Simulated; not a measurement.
**Molecular dynamics of C₂H₈FNOSi (part 1 of 2)**

- system: C₂H₈FNOSi
- method: UKS PBE/STO-3G

It belongs to a series of runs on one base structure; here: dynamics from the start.

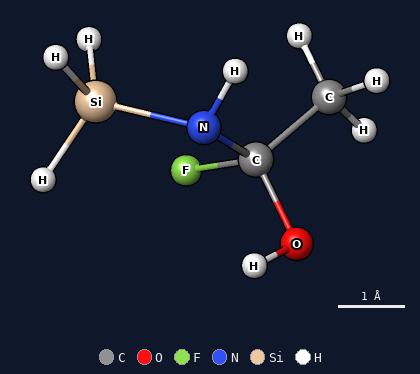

*The structure as given in the input (ball-and-stick view, seen at a tilt).*

### Results in brief

- outcome: finished
- mean temperature over the second half: 1012 K
- trajectory: 133 steps, 66.5 fs
- ensemble: nvt_langevin
- temperature in the input: 1500.0 K
- time step: 0.5 fs
- potential energy (last step): −16116.4895 eV
- mean-field energy (last step): −16116.4895 eV
- largest force (length of the vector) (last step): 4.149 eV/Å
- hardware: 1 thread of Arm Neoverse V2, 24 GiB of memory available, shared host
- wall time: 9.3 min
- peak memory: 0.13 GiB

### Notes

So short a trajectory is not equilibrated. The logged temperature at the start can lie below the typed one, since it is counted over all degrees of freedom. The mean temperature stays far from the 1500 K of the thermostat over the second half: the run isn't equilibrated.

### Input file
```yaml
crystal:
  periodic: [false, false, false]
  atoms:
    - { symbol: C, position_ang: [0.016052, -1.559112, -1.032757] }
    - { symbol: C, position_ang: [-0.287694, -0.673818, 0.235975] }
    - { symbol: O, position_ang: [-0.598986, -1.571617, 1.33862] }
    - { symbol: F, position_ang: [-1.421521, 0.199498, -0.036147] }
    - { symbol: "N", position_ang: [0.753859, 0.33988, 0.65096] }
    - { symbol: Si, position_ang: [0.057331, 1.958289, 0.215467] }
    - { symbol: H, position_ang: [-0.798773, -2.291999, -1.181423] }
    - { symbol: H, position_ang: [0.964607, -2.108648, -0.88564] }
    - { symbol: H, position_ang: [0.098751, -0.923672, -1.934631] }
    - { symbol: H, position_ang: [-0.325408, -0.959662, 2.132416] }
    - { symbol: H, position_ang: [1.652388, 0.147824, 0.118832] }
    - { symbol: H, position_ang: [-0.356052, 2.182922, -1.168625] }
    - { symbol: H, position_ang: [-0.970153, 2.392087, 1.150997] }
    - { symbol: H, position_ang: [1.2025, 2.838828, 0.424754] }
magnetization:
  spin_polarized: true
basis:
  gaussian: { orbitals: STO-3G }
hamiltonian:
  xc: pbe
md:
  timestep: 0.5
  n_steps: 133
  ensemble: nvt_langevin
  temperature: 1500.0
  initial_velocities: maxwell_boltzmann
  seed: 483601
  friction: 0.005
```

Launched with:
```bash
dft run input.yaml --threads 1 --pin off --max-ram 2048MiB --backend cpu --events-out ev --progress --plain --runs-dir out
```

### The program's output
```
Engine: dft, aarch64-unknown-linux-gnu
Functional definition: PBE
  parameter kappa = 0.804
  parameter beta = 0.06672455060314922
  exchange = pbe_x(kappa = kappa, mu = beta*pi^2/3)
  correlation = pbe_c(beta = beta)
627 factors; integrals over basis functions are off by at most 1.3e-5 eV
mean field evaluation 1: about -16114.2987 eV, gradient 2.3e1 eV
mean field evaluation 2: about -16109.3347 eV, gradient 3.9e1 eV
mean field evaluation 4: about -16117.5355 eV, gradient 1.9e0 eV
mean field evaluation 8: about -16117.4153 eV, gradient 5.3e-2 eV
mean field evaluation 16: about -16117.4153 eV, gradient 6.7e-6 eV
mean field -16117.41533451 eV, -592.3040887667 hartree, gradient 6.7e-6 eV, S^2 0.000000; 0 other end points of the search recorded, 0 dependent functions left out
the calculation of the forces begins
reference -16117.41535984 eV, -592.3040896975 hartree; 29, 29 occupied and 13, 13 virtual orbitals, 627 factors
md step     0: t =     0.00 fs  T =  1392.9 K  F+E_penalty+E_count = -16117.41533451 eV  E_kin = 2.520570 eV  (27 SCF iters)
these checks for a lower state are left out or cut short: starts, cluster_reference, orbital_swaps, neighbouring_geometries, increment
627 factors; integrals over basis functions are off by at most 1.3e-5 eV
mean field -16117.34722510 eV, -592.3015857919 hartree, gradient 2.5e-5 eV, S^2 0.000000; 0 other end points of the search recorded, 0 dependent functions left out
the calculation of the forces begins
reference -16117.34725046 eV, -592.3015867240 hartree; 29, 29 occupied and 13, 13 virtual orbitals, 627 factors
md step     1: t =     0.50 fs  T =  1378.2 K  F+E_penalty+E_count = -16117.34722510 eV  E_kin = 2.494003 eV  (26 SCF iters)
[... from here on the SCF iterations and repeated set-up lines of each step are left out, up to the last step ...]
md step     2: t =     1.00 fs  T =  1319.8 K  F+E_penalty+E_count = -16117.16410530 eV  E_kin = 2.388389 eV  (27 SCF iters)
md step     3: t =     1.50 fs  T =  1236.8 K  F+E_penalty+E_count = -16116.92484208 eV  E_kin = 2.238160 eV  (26 SCF iters)
md step     4: t =     2.00 fs  T =  1099.9 K  F+E_penalty+E_count = -16116.72291106 eV  E_kin = 1.990384 eV  (27 SCF iters)
md step     5: t =     2.50 fs  T =  1066.2 K  F+E_penalty+E_count = -16116.62438339 eV  E_kin = 1.929395 eV  (26 SCF iters)
md step     6: t =     3.00 fs  T =  1036.8 K  F+E_penalty+E_count = -16116.60319492 eV  E_kin = 1.876255 eV  (28 SCF iters)
md step     7: t =     3.50 fs  T =  1012.9 K  F+E_penalty+E_count = -16116.59830837 eV  E_kin = 1.833037 eV  (28 SCF iters)
md step     8: t =     4.00 fs  T =  1001.6 K  F+E_penalty+E_count = -16116.55993367 eV  E_kin = 1.812563 eV  (27 SCF iters)
md step     9: t =     4.50 fs  T =   919.4 K  F+E_penalty+E_count = -16116.47470848 eV  E_kin = 1.663833 eV  (28 SCF iters)
md step    10: t =     5.00 fs  T =   890.6 K  F+E_penalty+E_count = -16116.34673083 eV  E_kin = 1.611633 eV  (28 SCF iters)
md step    11: t =     5.50 fs  T =   789.3 K  F+E_penalty+E_count = -16116.19196105 eV  E_kin = 1.428282 eV  (27 SCF iters)
md step    12: t =     6.00 fs  T =   729.5 K  F+E_penalty+E_count = -16116.03051230 eV  E_kin = 1.320151 eV  (28 SCF iters)
md step    13: t =     6.50 fs  T =   643.8 K  F+E_penalty+E_count = -16115.88418265 eV  E_kin = 1.165017 eV  (28 SCF iters)
md step    14: t =     7.00 fs  T =   597.9 K  F+E_penalty+E_count = -16115.77834659 eV  E_kin = 1.081943 eV  (29 SCF iters)
md step    15: t =     7.50 fs  T =   574.1 K  F+E_penalty+E_count = -16115.73764186 eV  E_kin = 1.038956 eV  (30 SCF iters)
md step    16: t =     8.00 fs  T =   566.3 K  F+E_penalty+E_count = -16115.77550038 eV  E_kin = 1.024848 eV  (30 SCF iters)
md step    17: t =     8.50 fs  T =   629.9 K  F+E_penalty+E_count = -16115.87557520 eV  E_kin = 1.139958 eV  (30 SCF iters)
md step    18: t =     9.00 fs  T =   710.5 K  F+E_penalty+E_count = -16115.99992639 eV  E_kin = 1.285735 eV  (30 SCF iters)
md step    19: t =     9.50 fs  T =   792.5 K  F+E_penalty+E_count = -16116.10515240 eV  E_kin = 1.434109 eV  (27 SCF iters)
md step    20: t =    10.00 fs  T =   836.4 K  F+E_penalty+E_count = -16116.15814294 eV  E_kin = 1.513505 eV  (30 SCF iters)
md step    21: t =    10.50 fs  T =   801.4 K  F+E_penalty+E_count = -16116.14529759 eV  E_kin = 1.450220 eV  (30 SCF iters)
md step    22: t =    11.00 fs  T =   736.7 K  F+E_penalty+E_count = -16116.10669767 eV  E_kin = 1.333131 eV  (28 SCF iters)
md step    23: t =    11.50 fs  T =   772.1 K  F+E_penalty+E_count = -16116.11950348 eV  E_kin = 1.397227 eV  (28 SCF iters)
md step    24: t =    12.00 fs  T =   835.8 K  F+E_penalty+E_count = -16116.21481283 eV  E_kin = 1.512454 eV  (29 SCF iters)
md step    25: t =    12.50 fs  T =   958.9 K  F+E_penalty+E_count = -16116.37759265 eV  E_kin = 1.735233 eV  (29 SCF iters)
md step    26: t =    13.00 fs  T =  1050.1 K  F+E_penalty+E_count = -16116.54679104 eV  E_kin = 1.900322 eV  (29 SCF iters)
md step    27: t =    13.50 fs  T =  1099.2 K  F+E_penalty+E_count = -16116.66545237 eV  E_kin = 1.989110 eV  (29 SCF iters)
md step    28: t =    14.00 fs  T =  1137.5 K  F+E_penalty+E_count = -16116.70677155 eV  E_kin = 2.058502 eV  (29 SCF iters)
md step    29: t =    14.50 fs  T =  1142.1 K  F+E_penalty+E_count = -16116.66572301 eV  E_kin = 2.066731 eV  (29 SCF iters)
md step    30: t =    15.00 fs  T =  1070.9 K  F+E_penalty+E_count = -16116.56457451 eV  E_kin = 1.937871 eV  (29 SCF iters)
md step    31: t =    15.50 fs  T =  1030.5 K  F+E_penalty+E_count = -16116.43627554 eV  E_kin = 1.864788 eV  (29 SCF iters)
md step    32: t =    16.00 fs  T =   976.2 K  F+E_penalty+E_count = -16116.31009826 eV  E_kin = 1.766597 eV  (29 SCF iters)
md step    33: t =    16.50 fs  T =   966.1 K  F+E_penalty+E_count = -16116.21446790 eV  E_kin = 1.748215 eV  (29 SCF iters)
md step    34: t =    17.00 fs  T =   906.7 K  F+E_penalty+E_count = -16116.16362146 eV  E_kin = 1.640825 eV  (28 SCF iters)
md step    35: t =    17.50 fs  T =   937.7 K  F+E_penalty+E_count = -16116.15596268 eV  E_kin = 1.696934 eV  (28 SCF iters)
md step    36: t =    18.00 fs  T =   892.4 K  F+E_penalty+E_count = -16116.18545100 eV  E_kin = 1.614903 eV  (28 SCF iters)
md step    37: t =    18.50 fs  T =   930.2 K  F+E_penalty+E_count = -16116.22330691 eV  E_kin = 1.683300 eV  (28 SCF iters)
md step    38: t =    19.00 fs  T =   900.4 K  F+E_penalty+E_count = -16116.22332454 eV  E_kin = 1.629441 eV  (28 SCF iters)
md step    39: t =    19.50 fs  T =   856.7 K  F+E_penalty+E_count = -16116.16112175 eV  E_kin = 1.550342 eV  (28 SCF iters)
md step    40: t =    20.00 fs  T =   793.0 K  F+E_penalty+E_count = -16116.03152870 eV  E_kin = 1.435039 eV  (27 SCF iters)
md step    41: t =    20.50 fs  T =   670.9 K  F+E_penalty+E_count = -16115.87066644 eV  E_kin = 1.214029 eV  (27 SCF iters)
md step    42: t =    21.00 fs  T =   618.4 K  F+E_penalty+E_count = -16115.74884483 eV  E_kin = 1.119039 eV  (28 SCF iters)
md step    43: t =    21.50 fs  T =   614.0 K  F+E_penalty+E_count = -16115.71816573 eV  E_kin = 1.111138 eV  (27 SCF iters)
md step    44: t =    22.00 fs  T =   654.6 K  F+E_penalty+E_count = -16115.79114181 eV  E_kin = 1.184584 eV  (28 SCF iters)
md step    45: t =    22.50 fs  T =   731.9 K  F+E_penalty+E_count = -16115.92990847 eV  E_kin = 1.324408 eV  (28 SCF iters)
md step    46: t =    23.00 fs  T =   858.5 K  F+E_penalty+E_count = -16116.09035185 eV  E_kin = 1.553546 eV  (27 SCF iters)
md step    47: t =    23.50 fs  T =   913.6 K  F+E_penalty+E_count = -16116.21981346 eV  E_kin = 1.653300 eV  (28 SCF iters)
md step    48: t =    24.00 fs  T =   963.9 K  F+E_penalty+E_count = -16116.28769285 eV  E_kin = 1.744281 eV  (28 SCF iters)
md step    49: t =    24.50 fs  T =   967.9 K  F+E_penalty+E_count = -16116.30150661 eV  E_kin = 1.751591 eV  (27 SCF iters)
md step    50: t =    25.00 fs  T =  1008.4 K  F+E_penalty+E_count = -16116.28272646 eV  E_kin = 1.824849 eV  (29 SCF iters)
md step    51: t =    25.50 fs  T =   995.2 K  F+E_penalty+E_count = -16116.26206523 eV  E_kin = 1.800876 eV  (28 SCF iters)
md step    52: t =    26.00 fs  T =  1006.4 K  F+E_penalty+E_count = -16116.27119500 eV  E_kin = 1.821295 eV  (28 SCF iters)
md step    53: t =    26.50 fs  T =  1016.3 K  F+E_penalty+E_count = -16116.31539832 eV  E_kin = 1.839140 eV  (28 SCF iters)
md step    54: t =    27.00 fs  T =  1026.8 K  F+E_penalty+E_count = -16116.39098408 eV  E_kin = 1.858050 eV  (28 SCF iters)
md step    55: t =    27.50 fs  T =  1103.1 K  F+E_penalty+E_count = -16116.49704644 eV  E_kin = 1.996147 eV  (27 SCF iters)
md step    56: t =    28.00 fs  T =  1186.5 K  F+E_penalty+E_count = -16116.61224263 eV  E_kin = 2.147225 eV  (27 SCF iters)
md step    57: t =    28.50 fs  T =  1280.8 K  F+E_penalty+E_count = -16116.68216667 eV  E_kin = 2.317733 eV  (27 SCF iters)
md step    58: t =    29.00 fs  T =  1233.3 K  F+E_penalty+E_count = -16116.64248204 eV  E_kin = 2.231755 eV  (27 SCF iters)
md step    59: t =    29.50 fs  T =  1128.3 K  F+E_penalty+E_count = -16116.47242279 eV  E_kin = 2.041788 eV  (26 SCF iters)
md step    60: t =    30.00 fs  T =   995.8 K  F+E_penalty+E_count = -16116.20662541 eV  E_kin = 1.802123 eV  (28 SCF iters)
md step    61: t =    30.50 fs  T =   852.2 K  F+E_penalty+E_count = -16115.92302593 eV  E_kin = 1.542144 eV  (28 SCF iters)
md step    62: t =    31.00 fs  T =   748.7 K  F+E_penalty+E_count = -16115.71256232 eV  E_kin = 1.354849 eV  (28 SCF iters)
md step    63: t =    31.50 fs  T =   707.0 K  F+E_penalty+E_count = -16115.62402940 eV  E_kin = 1.279417 eV  (28 SCF iters)
md step    64: t =    32.00 fs  T =   701.9 K  F+E_penalty+E_count = -16115.61720462 eV  E_kin = 1.270150 eV  (28 SCF iters)
md step    65: t =    32.50 fs  T =   682.0 K  F+E_penalty+E_count = -16115.64139858 eV  E_kin = 1.234149 eV  (28 SCF iters)
md step    66: t =    33.00 fs  T =   688.9 K  F+E_penalty+E_count = -16115.66591803 eV  E_kin = 1.246640 eV  (27 SCF iters)
md step    67: t =    33.50 fs  T =   692.2 K  F+E_penalty+E_count = -16115.66121849 eV  E_kin = 1.252579 eV  (28 SCF iters)
md step    68: t =    34.00 fs  T =   643.7 K  F+E_penalty+E_count = -16115.61877796 eV  E_kin = 1.164911 eV  (28 SCF iters)
md step    69: t =    34.50 fs  T =   591.7 K  F+E_penalty+E_count = -16115.55295332 eV  E_kin = 1.070717 eV  (28 SCF iters)
md step    70: t =    35.00 fs  T =   566.5 K  F+E_penalty+E_count = -16115.48881700 eV  E_kin = 1.025091 eV  (28 SCF iters)
md step    71: t =    35.50 fs  T =   558.1 K  F+E_penalty+E_count = -16115.46180307 eV  E_kin = 1.010041 eV  (28 SCF iters)
md step    72: t =    36.00 fs  T =   584.0 K  F+E_penalty+E_count = -16115.50451637 eV  E_kin = 1.056816 eV  (28 SCF iters)
md step    73: t =    36.50 fs  T =   650.8 K  F+E_penalty+E_count = -16115.62043786 eV  E_kin = 1.177698 eV  (28 SCF iters)
md step    74: t =    37.00 fs  T =   750.0 K  F+E_penalty+E_count = -16115.80412961 eV  E_kin = 1.357192 eV  (28 SCF iters)
md step    75: t =    37.50 fs  T =   913.5 K  F+E_penalty+E_count = -16116.04098014 eV  E_kin = 1.653111 eV  (28 SCF iters)
md step    76: t =    38.00 fs  T =  1032.9 K  F+E_penalty+E_count = -16116.28609013 eV  E_kin = 1.869133 eV  (28 SCF iters)
md step    77: t =    38.50 fs  T =  1165.6 K  F+E_penalty+E_count = -16116.49040316 eV  E_kin = 2.109370 eV  (28 SCF iters)
md step    78: t =    39.00 fs  T =  1223.2 K  F+E_penalty+E_count = -16116.60795667 eV  E_kin = 2.213575 eV  (27 SCF iters)
md step    79: t =    39.50 fs  T =  1224.2 K  F+E_penalty+E_count = -16116.62164919 eV  E_kin = 2.215428 eV  (28 SCF iters)
md step    80: t =    40.00 fs  T =  1222.1 K  F+E_penalty+E_count = -16116.56581905 eV  E_kin = 2.211630 eV  (28 SCF iters)
md step    81: t =    40.50 fs  T =  1184.5 K  F+E_penalty+E_count = -16116.50441881 eV  E_kin = 2.143511 eV  (28 SCF iters)
md step    82: t =    41.00 fs  T =  1120.9 K  F+E_penalty+E_count = -16116.48266357 eV  E_kin = 2.028432 eV  (28 SCF iters)
md step    83: t =    41.50 fs  T =  1130.3 K  F+E_penalty+E_count = -16116.49564966 eV  E_kin = 2.045479 eV  (28 SCF iters)
md step    84: t =    42.00 fs  T =  1121.0 K  F+E_penalty+E_count = -16116.51990439 eV  E_kin = 2.028661 eV  (27 SCF iters)
md step    85: t =    42.50 fs  T =  1181.6 K  F+E_penalty+E_count = -16116.53972275 eV  E_kin = 2.138269 eV  (28 SCF iters)
md step    86: t =    43.00 fs  T =  1180.6 K  F+E_penalty+E_count = -16116.53441089 eV  E_kin = 2.136406 eV  (28 SCF iters)
md step    87: t =    43.50 fs  T =  1176.2 K  F+E_penalty+E_count = -16116.48183040 eV  E_kin = 2.128497 eV  (29 SCF iters)
md step    88: t =    44.00 fs  T =  1138.2 K  F+E_penalty+E_count = -16116.36870071 eV  E_kin = 2.059793 eV  (29 SCF iters)
md step    89: t =    44.50 fs  T =  1092.5 K  F+E_penalty+E_count = -16116.19595499 eV  E_kin = 1.977066 eV  (30 SCF iters)
md step    90: t =    45.00 fs  T =   914.5 K  F+E_penalty+E_count = -16115.98971096 eV  E_kin = 1.654981 eV  (30 SCF iters)
md step    91: t =    45.50 fs  T =   825.6 K  F+E_penalty+E_count = -16115.79595127 eV  E_kin = 1.494094 eV  (30 SCF iters)
md step    92: t =    46.00 fs  T =   730.6 K  F+E_penalty+E_count = -16115.66069764 eV  E_kin = 1.322096 eV  (30 SCF iters)
md step    93: t =    46.50 fs  T =   690.9 K  F+E_penalty+E_count = -16115.61168861 eV  E_kin = 1.250270 eV  (29 SCF iters)
md step    94: t =    47.00 fs  T =   738.2 K  F+E_penalty+E_count = -16115.64636794 eV  E_kin = 1.335903 eV  (28 SCF iters)
md step    95: t =    47.50 fs  T =   817.1 K  F+E_penalty+E_count = -16115.73270366 eV  E_kin = 1.478618 eV  (29 SCF iters)
md step    96: t =    48.00 fs  T =   838.3 K  F+E_penalty+E_count = -16115.82041759 eV  E_kin = 1.516963 eV  (28 SCF iters)
md step    97: t =    48.50 fs  T =   834.1 K  F+E_penalty+E_count = -16115.86512308 eV  E_kin = 1.509462 eV  (28 SCF iters)
md step    98: t =    49.00 fs  T =   861.3 K  F+E_penalty+E_count = -16115.85610041 eV  E_kin = 1.558627 eV  (27 SCF iters)
md step    99: t =    49.50 fs  T =   893.6 K  F+E_penalty+E_count = -16115.82191575 eV  E_kin = 1.617074 eV  (27 SCF iters)
md step   100: t =    50.00 fs  T =   915.3 K  F+E_penalty+E_count = -16115.82667268 eV  E_kin = 1.656317 eV  (29 SCF iters)
md step   101: t =    50.50 fs  T =   982.8 K  F+E_penalty+E_count = -16115.93463212 eV  E_kin = 1.778604 eV  (29 SCF iters)
md step   102: t =    51.00 fs  T =  1073.2 K  F+E_penalty+E_count = -16116.12170564 eV  E_kin = 1.942067 eV  (28 SCF iters)
md step   103: t =    51.50 fs  T =  1181.6 K  F+E_penalty+E_count = -16116.31398159 eV  E_kin = 2.138317 eV  (29 SCF iters)
md step   104: t =    52.00 fs  T =  1246.0 K  F+E_penalty+E_count = -16116.45529883 eV  E_kin = 2.254828 eV  (29 SCF iters)
md step   105: t =    52.50 fs  T =  1310.1 K  F+E_penalty+E_count = -16116.52110226 eV  E_kin = 2.370890 eV  (29 SCF iters)
md step   106: t =    53.00 fs  T =  1287.3 K  F+E_penalty+E_count = -16116.50569665 eV  E_kin = 2.329526 eV  (29 SCF iters)
md step   107: t =    53.50 fs  T =  1195.0 K  F+E_penalty+E_count = -16116.42769657 eV  E_kin = 2.162440 eV  (29 SCF iters)
md step   108: t =    54.00 fs  T =  1097.1 K  F+E_penalty+E_count = -16116.31481652 eV  E_kin = 1.985306 eV  (29 SCF iters)
md step   109: t =    54.50 fs  T =  1060.3 K  F+E_penalty+E_count = -16116.19945647 eV  E_kin = 1.918805 eV  (29 SCF iters)
```
